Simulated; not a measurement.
## Scatterers in a linear C chain

Aim: how strongly do single defects scatter electrons in this chain?

Program: an electronic-structure code. Level of theory: DFT PBE, plane waves, PAW; relaxation of a chain's period, in the first sound run; inputs show where later runs differ. Results are calculated unless marked as measured.

**1. The starting structure**

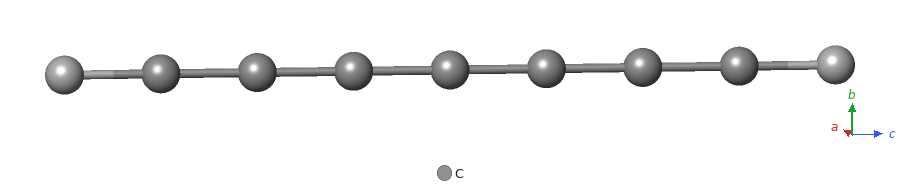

Start, viewed from the side, with the c axis across the page; carbon grey. 1×1×6 cells are drawn. Some periodic images of atoms are drawn too.

The cell holds 1 atom: 1 C. Its edges and angles: a = 7.500 Å, b = 7.500 Å, c = 1.414 Å, α = 90.0°, β = 90.0°, γ = 90.0°. Vacuum lies along a and b. The structure's axis is c.

**2. Relaxing the period**

Band widths follow the bond lengths, so the chain is relaxed first. The atoms and the third cell vector are free; the box across stays fixed as vacuum. Moments are seeded so that a magnetic state can form if it lies lower. A Fermi-Dirac smearing is set since the result may be a metal. The pressure printed is a third of the stress's trace over the whole box, vacuum included; only the stress along the axis is relaxed.

The input, input.yaml:

```yaml
crystal:
  lattice:
    - [7.5, 0.0, 0.0]
    - [0.0, 7.5, 0.0]
    - [0.0, 0.0, 1.4136]
  atoms:
    - { symbol: C, position: [0.5, 0.5, 0.0], spin: 0.3 }
magnetization:
  spin_polarized: true
kpoints:
  mp_grid: { grid: [1, 1, 57] }
scf:
  occupations: { method: fermi_dirac, width: 0.05 }
hamiltonian:
  xc: pbe
relax:
  cell: { fix: [a, b, alpha, beta, gamma] }
  max_steps: 60
```

On the command line:

```sh
> dft run input.yaml --threads 4 --pin off --max-ram 8192MiB --backend cpu --events-out ev --progress --plain --runs-dir out
```

Numbers of over 12 decimals in the logs are rounded to 6 here.

Output:

```text
Engine: dft, aarch64-unknown-linux-gnu
Pseudopotentials: kind: paw
Pseudopotential: C, paw, valence charge 4, recommended cutoff 420 eV (normal), C.paw
Functional definition: PBE
  parameter kappa = 0.804
  parameter beta = 0.066725
  exchange = pbe_x(kappa = kappa, mu = beta*pi^2/3)
  correlation = pbe_c(beta = beta)
Crystal: 1 atoms, lattice volume = 79.515 Å³
Basis set: ecut = 420 eV, 1581 PW (Γ), exchange–correlation on 108×108×20 points (8 copies of the dense FFT grid, shifted against one another)
Bands: 7, of which v1, the nominal top of the filled ones, is band 2 counted from 1 (1 counted from 0)
Symmetry: 16 space group operations
Space group: P4/mmm (ITA 123), of the structure as read, at distance tolerance 4.3e-5 Å
Magnetic group: BNS 123.339 (UNI 999), of the structure as read, at distance tolerance 4.3e-5 Å
k-points: 29 of 57
Non-local potential: C, projectors of the file, l = 0: 2, l = 1: 2, l = 2: 1
PAW form: soft (Blöchl's): semilocal exchange-correlation on the pseudo side does not see the compensation charge
PAW one-centre angular grid: C, 110 points (default); XC on 64 Gauss nodes
Initial density: superposition of atomic densities (neutral atoms: chi_scale 0, normalization atom)
Starting moments: Σ|m| = 0.3 μB on 1 of 1 site
Initial wavefunctions: pseudopotential atomic-orbital guess
Functional: x = pbe(κ = 0.804, μ = 0.219515), c = pbe(β = 0.066725)
SCF iter   1: F=—  HF=-249.711465 eV  |F-HF|=—  |Δ(HF+E_count)|=         —  Δρ=2.01e-2 (↑1.34e-2 ↓2.01e-2)  dr2=7.48e-1  dr2_m=2.95e-2  M=0.041 μB ∫|m|=0.043 μB  β_m=0.30  ethr=3.10e-3  ⟨swp⟩=6.2  Hψ=3228  notcnv=0
preconditioner: auto → none  [insulator: Δε(μ)=0.434 eV  Ē_g=16.226 eV  σ=0.050 eV  W_gap=0.55  n_scr=8 (ndim 8)  ℏωp=7.2 eV  f_vac=0.680  D(μ)=0.41/eV (n_scr^D=4)  ε∞_Penn≈1.2]
SCF iter   2: F=—  HF=-249.503551 eV  |F-HF|=—  |Δ(HF+E_count)|=   2.08e-1  Δρ=1.22e-2 (↑8.33e-3 ↓1.22e-2)  dr2=2.18e-1  dr2_m=1.57e-2  M=0.036 μB ∫|m|=0.037 μB  β_m=0.30  ethr=3.10e-3  ⟨swp⟩=2.9  Hψ=1193  notcnv=0  defer=30
SCF iter   3: F=—  HF=-249.434977 eV  |F-HF|=—  |Δ(HF+E_count)|=   6.86e-2  Δρ=4.55e-3 (↑4.55e-3 ↓3.76e-3)  dr2=8.30e-3  dr2_m=7.98e-3  M=0.034 μB ∫|m|=0.035 μB  β_m=0.30  ethr=3.10e-3  ⟨swp⟩=2.1  Hψ=727  notcnv=0  defer=30
SCF iter   4: F=—  HF=-249.438199 eV  |F-HF|=—  |Δ(HF+E_count)|=   3.22e-3  Δρ=2.61e-3 (↑2.15e-3 ↓2.61e-3)  dr2=5.02e-4  dr2_m=4.05e-3  M=0.032 μB ∫|m|=0.033 μB  β_m=0.30  ethr=2.07e-4  ⟨swp⟩=2.7  Hψ=694  notcnv=0  defer=43
SCF iter   5: F=—  HF=-249.439758 eV  |F-HF|=—  |Δ(HF+E_count)|=   1.56e-3  Δρ=1.74e-3 (↑1.74e-3 ↓1.72e-3)  dr2=5.59e-6  dr2_m=2.18e-3  M=0.030 μB ∫|m|=0.030 μB  β_m=0.30  ethr=1.26e-5  ⟨swp⟩=2.6  Hψ=577  notcnv=0  defer=43
SCF iter   6: F=—  HF=-249.440697 eV  |F-HF|=—  |Δ(HF+E_count)|=   9.39e-4  Δρ=1.31e-3 (↑1.29e-3 ↓1.31e-3)  dr2=6.82e-7  dr2_m=1.23e-3  M=0.027 μB ∫|m|=0.027 μB  β_m=0.30  ethr=1.40e-7  ⟨swp⟩=2.2  Hψ=710  notcnv=0  defer=42
SCF iter   7: F=—  HF=-249.441223 eV  |F-HF|=—  |Δ(HF+E_count)|=   5.27e-4  Δρ=9.98e-4 (↑9.98e-4 ↓9.97e-4)  dr2=1.62e-9  dr2_m=7.25e-4  M=0.023 μB ∫|m|=0.023 μB  β_m=0.30  ethr=1.70e-8  ⟨swp⟩=2.2  Hψ=511  notcnv=0  defer=42
Mixer restart at iter 7: flushing history
spin-set hold released at iteration 7 (site moments contracting): the magnetisation degrees of freedom join the quasi-Newton model from the next iteration; the mixer history was flushed
SCF iter   8: F=—  HF=-249.441537 eV  |F-HF|=—  |Δ(HF+E_count)|=   3.14e-4  Δρ=7.80e-4 (↑7.80e-4 ↓7.80e-4)  dr2=9.77e-10  dr2_m=4.44e-4  M=0.020 μB ∫|m|=0.020 μB  β_m=0.60  ethr=4.06e-11  ⟨swp⟩=3.6  Hψ=679  notcnv=0  defer=42
SCF iter   9: F=—  HF=-249.442087 eV  |F-HF|=—  |Δ(HF+E_count)|=   5.49e-4  Δρ=1.73e-4 (↑1.73e-4 ↓1.73e-4)  dr2=1.52e-10  dr2_m=2.18e-5  M=0.006 μB ∫|m|=0.006 μB  β_m=0.82  ethr=2.44e-11  ⟨swp⟩=4.2  Hψ=749  notcnv=0  defer=42
SCF iter  10: F=—  HF=-249.442121 eV  |F-HF|=—  |Δ(HF+E_count)|=   3.42e-5  Δρ=3.46e-5 (↑3.45e-5 ↓3.46e-5)  dr2=1.79e-10  dr2_m=8.69e-7  M=0.001 μB ∫|m|=0.001 μB  β_m=0.91  ethr=3.80e-12  ⟨swp⟩=4.6  Hψ=781  notcnv=0  defer=42
SCF iter  11: F=—  HF=-249.442122 eV  |F-HF|=—  |Δ(HF+E_count)|=   1.49e-6  Δρ=3.13e-6 (↑3.13e-6 ↓2.80e-6)  dr2=1.87e-10  dr2_m=6.39e-9  M=-0.000 μB ∫|m|=0.000 μB  β_m=0.96  ethr=3.80e-12  ⟨swp⟩=4.6  Hψ=972  notcnv=0
SCF iter  12: F=—  HF=-249.442122 eV  |F-HF|=—  |Δ(HF+E_count)|=   8.73e-9  Δρ=4.54e-7 (↑4.54e-7 ↓2.68e-7)  dr2=1.49e-10  dr2_m=7.64e-11  M=0.000 μB ∫|m|=0.000 μB  β_m=0.79  ethr=3.80e-12  ⟨swp⟩=3.0  Hψ=799  notcnv=0
SCF iter  13: F=—  HF=-249.442122 eV  |F-HF|=—  |Δ(HF+E_count)|=  5.48e-11  Δρ=1.67e-7 (↑1.63e-7 ↓1.67e-7)  dr2=2.23e-14  dr2_m=1.99e-11  M=0.000 μB ∫|m|=0.000 μB  β_m=0.82  ethr=3.72e-12  ⟨swp⟩=2.0  Hψ=681  notcnv=0
SCF iter  14: F=-249.442122 eV  HF=-249.442122 eV  |F-HF|=1.14e-13  |Δ(HF+E_count)|=  4.10e-11  Δρ=1.78e-8 (↑1.78e-8 ↓1.70e-8)  dr2=6.87e-15  dr2_m=2.18e-13  M=0.000 μB ∫|m|=0.000 μB  ethr=1.00e-12  ⟨swp⟩=2.0  Hψ=677  notcnv=0
WARN: the starting moments were not kept: the SCF closed with an absolute magnetisation of 7.0e-7 μB, where they sum to 0.3 μB in size (1 site). That is at most 0.1 of that sum. Measured as dr2_m measures the in/out step, that magnetisation stands 2.4e-13 eV from none, at or under the dr2_threshold of 1.0e-7 eV: it is no larger than a step whose dr2_m would equal this threshold. The system may hold no moment; this SC [...]
SCF 1 converged in 14 iterations: F = -249.442122 eV  dr2 = 6.87e-15
  greatest PAW one-centre occupation: 0.628 electrons in one spin orbital (limit 2), on the C atom at site 0 (counted from 0), in its partial waves of l = 0
relax step   1: F+E_penalty+E_count = -249.44212248 eV  Δ(F+E_penalty+E_count) = +0.000e0 eV  max|allowed force component| = 0.000e0 eV/Å  Δτ_max = 0.0000 Å  P = -6.616 GPa  Ω = 79.515 Å³  fix = [a, b, alpha, beta, gamma]  reactions: a +0.018, b +0.018 GPa  (14 SCF iters, dr2 threshold 1.00e-7 eV, accepted)
Crystal: 1 atoms, lattice volume = 75.639 Å³
Basis set: ecut = 420 eV, 1501 PW (Γ), exchange–correlation on 108×108×20 points (8 copies of the dense FFT grid, shifted against one another)
Initial density: handed on by an earlier stage of this run
Starting moments: Σ|m| = 0.3 μB on 1 of 1 site; this step starts from the density that it was given
Initial wavefunctions: those handed on with the density
iter 1 solved again at ethr=1.73e-3 eV; its pass at ethr=3.10e-3 eV (dr2=6.93e-2 eV) is discarded
[...]
SCF iter   6: F=-249.958714 eV  HF=-249.958714 eV  |F-HF|=1.22e-8  |Δ(HF+E_count)|=   4.55e-7  Δρ=4.52e-6 (↑4.50e-6 ↓4.52e-6)  dr2=1.76e-9  dr2_m=1.19e-8  M=0.000 μB ∫|m|=0.000 μB  β_m=0.96  ethr=2.14e-10  ⟨swp⟩=4.3  Hψ=956  notcnv=0
iter 7 did not close the SCF: its close was put off for a magnetic moment that had not settled (scf_convergence_deferred on its scf_iter line)
SCF iter   7: F=-249.958714 eV  HF=-249.958714 eV  |F-HF|=1.73e-11  |Δ(HF+E_count)|=   2.41e-8  Δρ=3.48e-7 (↑3.48e-7 ↓3.05e-7)  dr2=7.00e-11  dr2_m=3.65e-11  M=0.000 μB ∫|m|=0.000 μB  β_m=0.93  ethr=4.40e-11  ⟨swp⟩=1.5  Hψ=1160  notcnv=0
SCF iter   8: F=-249.958714 eV  HF=-249.958714 eV  |F-HF|=5.12e-13  |Δ(HF+E_count)|=  5.72e-11  Δρ=3.46e-8 (↑3.46e-8 ↓2.84e-8)  dr2=3.75e-13  dr2_m=4.71e-13  M=0.000 μB ∫|m|=0.000 μB  ethr=1.75e-12  ⟨swp⟩=1.0  Hψ=1104  notcnv=0
the starting moments were not kept: the SCF closed with an absolute magnetisation of 4.9e-7 μB, where they sum to 0.3 μB in size (1 site). That is at most 0.1 of that sum. Measured as dr2_m measures the in/out step, that magnetisation stands 1.4e-13 eV from none, at or under the dr2_threshold of 1.0e-7 eV: it is no larger than a step whose dr2_m would equal this threshold.
SCF 3 converged in 8 iterations: F = -249.958714 eV  dr2 = 3.75e-13
  greatest PAW one-centre occupation: 0.697 electrons in one spin orbital (limit 2), on the C atom at site 0 (counted from 0), in its partial waves of l = 0
relax step   3: F+E_penalty+E_count = -249.95871386 eV  Δ(F+E_penalty+E_count) = -1.302e-1 eV  max|allowed force component| = 0.000e0 eV/Å  Δτ_max = 0.0000 Å  P = +0.530 GPa  Ω = 71.762 Å³  energy of the carried Pulay correction = +2.330e-3 eV  fix = [a, b, alpha, beta, gamma]  reactions: a +0.033, b +0.033 GPa  (8 SCF iters, dr2 threshold 1.00e-7 eV, accepted)
[...]
relax step   4: F+E_penalty+E_count = -249.96041454 eV  Δ(F+E_penalty+E_count) = -1.701e-3 eV  max|allowed force component| = 0.000e0 eV/Å  Δτ_max = 0.0000 Å  P = +0.009 GPa  Ω = 72.160 Å³  energy of the carried Pulay correction = +2.201e-3 eV  fix = [a, b, alpha, beta, gamma]  reactions: a +0.033, b +0.033 GPa  (7 SCF iters, dr2 threshold 1.00e-7 eV, accepted)
[...]
relax step   5: F+E_penalty+E_count = -249.95914738 eV  Δ(F+E_penalty+E_count) = +1.267e-3 eV  max|allowed force component| = 0.000e0 eV/Å  Δτ_max = 0.0000 Å  P = -0.015 GPa  Ω = 72.160 Å³  fix = [a, b, alpha, beta, gamma]  reactions: a +0.013, b +0.013 GPa  stress off target by 7.21e-2 GPa on what of the cell is left free  SCF on the basis re-selected at this cell (its energy is not comparable with the rows above)  (5 SCF iters)
[...]
relax step   6: F+E_penalty+E_count = -249.95915804 eV  Δ(F+E_penalty+E_count) = -1.065e-5 eV  max|allowed force component| = 0.000e0 eV/Å  Δτ_max = 0.0000 Å  P = +0.008 GPa  Ω = 72.141 Å³  energy of the carried Pulay correction = +6.447e-6 eV  fix = [a, b, alpha, beta, gamma]  reactions: a +0.013, b +0.013 GPa  (6 SCF iters, dr2 threshold 1.30e-8 eV, accepted)
iter 1 solved again at ethr=7.34e-8 eV; its pass at ethr=3.10e-3 eV (dr2=2.94e-6 eV) is discarded
SCF iter   1: F=—  HF=-249.959146 eV  |F-HF|=—  |Δ(HF+E_count)|=         —  Δρ=7.31e-7 (↑7.31e-7 ↓7.31e-7)  dr2=1.34e-10  dr2_m=2.74e-13  M=0.000 μB ∫|m|=0.000 μB  β_m=0.30  ethr=7.34e-8  ⟨swp⟩=3.3  Hψ=4434  notcnv=0
eigensolver tolerance schedule: the retry pair's looser diagonalisation over-reported the residual by 21861.63 of it (diagonalisation noise at 1.07 of the residual, at the tolerance the schedule requests for it); recorded, not acted on — ethr = c·dr2/N_el stays at c = 1.0e-1
preconditioner: auto → none  [insulator: Δε(μ)=0.742 eV  Ē_g=19.161 eV  σ=0.050 eV  W_gap=0.75  n_scr=12 (ndim 8)  ℏωp=8.7 eV  f_vac=0.734  D(μ)=0.53/eV (n_scr^D=4)  ε∞_Penn≈1.2]
SCF iter   2: F=—  HF=-249.959146 eV  |F-HF|=—  |Δ(HF+E_count)|=   2.72e-8  Δρ=4.96e-7 (↑4.95e-7 ↓4.96e-7)  dr2=6.30e-11  dr2_m=9.57e-14  M=0.000 μB ∫|m|=0.000 μB  β_m=0.58  ethr=3.36e-12  ⟨swp⟩=3.1  Hψ=625  notcnv=0
SCF iter   3: F=—  HF=-249.959146 eV  |F-HF|=—  |Δ(HF+E_count)|=  2.38e-10  Δρ=1.14e-7 (↑1.07e-7 ↓1.14e-7)  dr2=1.54e-11  dr2_m=5.39e-14  M=0.000 μB ∫|m|=0.000 μB  β_m=0.49  ethr=1.58e-12  ⟨swp⟩=2.3  Hψ=522  notcnv=0
SCF iter   4: F=-249.959146 eV  HF=-249.959146 eV  |F-HF|=1.82e-12  |Δ(HF+E_count)|=  3.33e-12  Δρ=4.51e-8 (↑3.69e-8 ↓4.51e-8)  dr2=3.86e-12  dr2_m=3.41e-14  M=0.000 μB ∫|m|=0.000 μB  ethr=1.00e-12  ⟨swp⟩=4.8  Hψ=1007  notcnv=0
the starting moments were not kept: the SCF closed with an absolute magnetisation of 1.8e-7 μB, where they sum to 0.3 μB in size (1 site). That is at most 0.1 of that sum. Measured as dr2_m measures the in/out step, that magnetisation stands 2.2e-14 eV from none, at or under the dr2_threshold of 1.0e-11 eV: it is no larger than a step whose dr2_m would equal this threshold.
SCF 7 converged in 4 iterations: F = -249.959146 eV  dr2 = 3.86e-12
relax step   7: F+E_penalty+E_count = -249.95914607 eV  Δ(F+E_penalty+E_count) = +1.196e-5 eV  max|allowed force component| = 0.000e0 eV/Å  Δτ_max = 0.0000 Å  P = +0.008 GPa  Ω = 72.141 Å³  fix = [a, b, alpha, beta, gamma]  reactions: a +0.013, b +0.013 GPa  stress off target by 1.21e-3 GPa on what of the cell is left free  SCF on the basis re-selected at this cell (its energy is not comparable with the rows above)  (4 SCF iters)
basis re-selected at this cell: Δ(F+E_penalty+E_count) = +1.196e-5 eV, ΔP = +0.000 GPa vs the last step (what re-selecting the basis moved, of the pressure what is left beyond the Pulay correction that the steps carried, after the strain that the cell walked since its last selection, with what the two solves' SCF thresholds leave and, on support functions, any second-order correction that the steps lacked; it is no measure of the basis error at this ecutwfc). This SCF's stress stands 1.21e-3 GPa from its target on what of the cell is left free (relax.cell.stress_tol is 5.00e-2 GPa) and its largest allowed force component is 0.00e0 eV/Å (relax.f_tol is 1.00e-2 eV/Å): [rest of the remark cut]
SCF converged after 4 iterations
Magnetization: 0.0000 μB (2.0000 up, 2.0000 down)
Absolute magnetization: 0.0000 μB (∫|ρ↑−ρ↓|, with the PAW one-centre terms)
Spin contamination: 0.0000 ħ² per cell (⟨S²⟩ above its minimum at these occupations)
Per-site moments (μB) at R_I (Å): [(6.321165474888179e-8, 0.529038)]
Free energy (F): -249.959146 eV
Harris-Foulkes:  -249.959146 eV  (|F-HF|=1.82e-12)
Internal energy: -249.955200 eV  (E = F + TS)
E sigma→0 (E₀):  -249.957173 eV
Entropy (-TS):   -0.003946 eV (-3.946 meV/atom)
Fermi energy:    -3.929300 eV
--- Per-component energies (eV) ---
  E_band       = -48.247190
  E_kinetic    = 88.451185
  E_local      = -462.316646  (includes V_loc(G=0)·N_el)
  E_nonlocal   = 27.911891
  E_hartree    = 181.071619
  E_xc         = -46.660843
  E_vxc        = -57.552397  (∫ρ·V_xc dr)
  E_paw        = -99.421736  (= ΣΔE_a)
  E_vpaw       = -6.884434  (= ΣTr[D̂ρ^β])
  E_aug_tail   = 0.000008  (compensation charges beyond the density's cutoff)
  E_ewald      = 61.009323
  E_smearing   = -0.003946  (= −TS)
  E_closure    = 0.000000  (closes the sum)
  Σ components = -249.959146   (vs F -249.959146, Δ=0.00e0)
--- Forces (eV/Å), atoms counted from 1 ---
  atom   1  C      0.00000000    -0.00000000     0.00000000
  max |Σ_I F_I| component: 1.10e-29 eV/Å
--- Stress (GPa, compression-positive) ---
        0.013066       0.000000       0.000000
        0.000000       0.013066       0.000000
        0.000000       0.000000      -0.001206
  P = ⅓ Tr σ = 0.0083 GPa (0.083 kbar)
--- Relaxed structure (5 steps of the walk, 5 accepted, 2 SCFs on fresh bases) ---
  F+E_penalty+E_count = -249.95914607 eV   max|allowed force component| = 0.000e0 eV/Å   (the final SCF, on the basis selected at the relaxed cell)
  cell:  # Å, volume = 72.1415 Å³
    - [7.5, 0.0, 0.0]
    - [0.0, 7.5, 0.0]
    - [0.0, 0.0, 1.282516]
  atoms:
    - { symbol: C, position: [0.5, 0.5, 0.0] }
```

Wall time 4.9 s (4 threads of Arm Neoverse V1, shared host); peak memory 0.31 GiB; 18 s of CPU time.

Relaxation path:

| step | energy less that of the first step (eV) | largest force component (eV/Å) | pressure (GPa) | volume (Å³) |
| --- | --- | --- | --- | --- |
| 1 | 0.0000 | 0.0000 | -6.62 | 79.52 |
| 2 | -0.3864 | 0.0000 | -3.76 | 75.64 |
| 3 | -0.5166 | 0.0000 | 0.53 | 71.76 |
| 4 | -0.5183 | 0.0000 | 0.01 | 72.16 |
| 5* | -0.5170 | 0.0000 | -0.02 | 72.16 |
| 6 | -0.5170 | 0.0000 | 0.01 | 72.14 |
| 7* | -0.5170 | 0.0000 | 0.01 | 72.14 |

Relaxation steps marked * repeat the geometry before them on a plane-wave basis chosen anew for their cell, so energy and pressure can jump there.

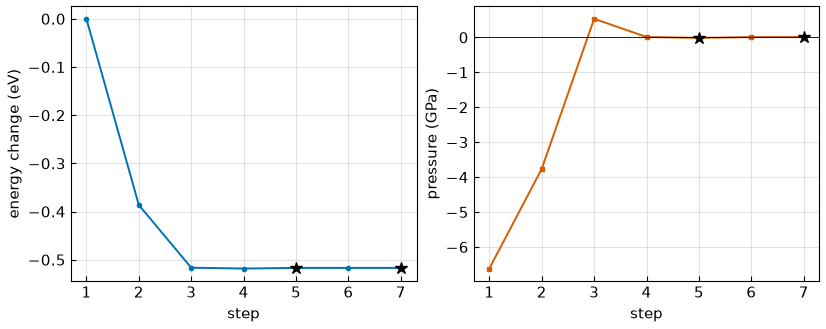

Energy and pressure along the relaxation. Stars mark steps on a basis chosen anew.

| cell as run | before | after | change |
| --- | --- | --- | --- |
| c (Å) | 1.414 | 1.283 | -9.3 % |

The relaxed structure:

```cif
data_structure
_symmetry_space_group_name_H-M 'P 1'
_symmetry_Int_Tables_number 1
_cell_length_a 7.5000
_cell_length_b 7.5000
_cell_length_c 1.2825
_cell_angle_alpha 90.000
_cell_angle_beta 90.000
_cell_angle_gamma 90.000
_cell_volume 72.14
loop_
_atom_site_label
_atom_site_type_symbol
_atom_site_fract_x
_atom_site_fract_y
_atom_site_fract_z
_atom_site_occupancy
C1 C 0.50000 0.50000 0.00000 1
```

Numbers from this step:

* energy at zero smearing: -249.9572 eV
* cell length along the wire: 1.283 Å

The cell's length comes to 1.283 Å with no moment.

[end of part 1 of 6]

[Logs are printed without paths, hosts, clocks, repeated set-up lines and the standing remarks that a program may print on its own settings, such as how far it seeks lower states.]

[Hosts, paths, dates, database ids (printed as entryN), source tags and the programs' standing remarks are cut or masked in the printed files.]
